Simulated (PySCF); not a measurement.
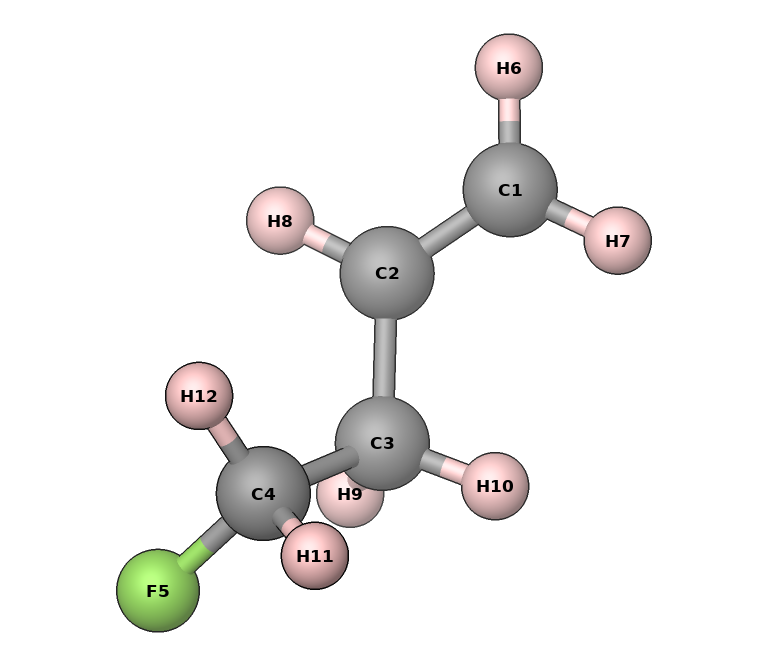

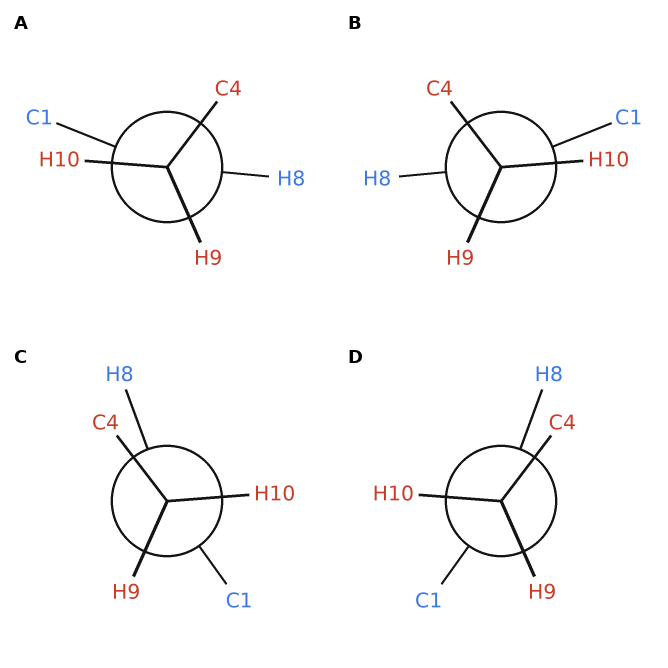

Atoms fade into the background with distance from the viewer. Bonds that would overlap in a projection are set slightly apart. Geometry: an image of a reaction path computed with GFN2-xTB, not a minimum.

**Which Newman projection shows the view along C3–C2, with C3 in front?**

B. The torsion angle C4–C3–C2–C1 is 122°, anticlinal.

Time and hardware: the PBE0/pcSseg-1 NMR shielding run behind this (12 atoms in its input) took 6.9 s of wall time on one thread of Intel Xeon Platinum 8488C, with a peak memory of 0.58 GiB. The host was shared, so the time is rough.
